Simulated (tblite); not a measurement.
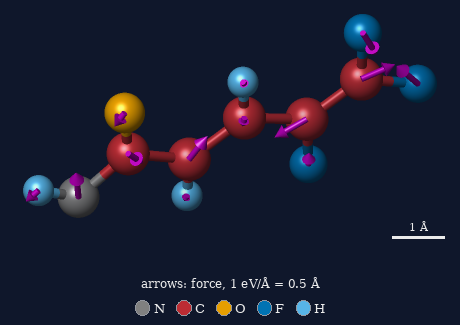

Starting geometry of C5H3F3NO (multiplicity 2) with the computed forces as purple arrows. Style: ball-and-stick. Shown from a free direction.

Computed with GFN2-xTB geometry optimisation, gas phase (tblite). 

> What follows when this structure is relaxed?

It isn't relaxed: the largest force vector, on an F atom, is 1.70 eV/Å. The final displacements follow the starting forces only in part (cosine between the two patterns 0.61). The atom that moves furthest after the best rigid fit is an F atom (0.11 Å). Largest moves by element: F 0.11 Å, H 0.10 Å, N 0.10 Å, O 0.09 Å, C 0.04 Å. Some distances before and after: C–F 1.360 → 1.318 Å, C–N 1.323 → 1.301 Å, C–C 1.478 → 1.463 Å, C–C 1.327 → 1.341 Å. Among the angles between lasting bonds that change: C–N–H 106.9° → 118.0°, N–C–O 125.3° → 115.5°, N–C–C 111.3° → 118.8°. After 20 geometry steps the energy has fallen by 29.1 kJ/mol.

Cost: the GFN2-xTB geometry optimisation behind this (13 atoms in its input) took 0.14 s on one thread of Arm Neoverse V1, with a peak memory of 0.18 GiB. The host was shared with other jobs, which can slow a run.
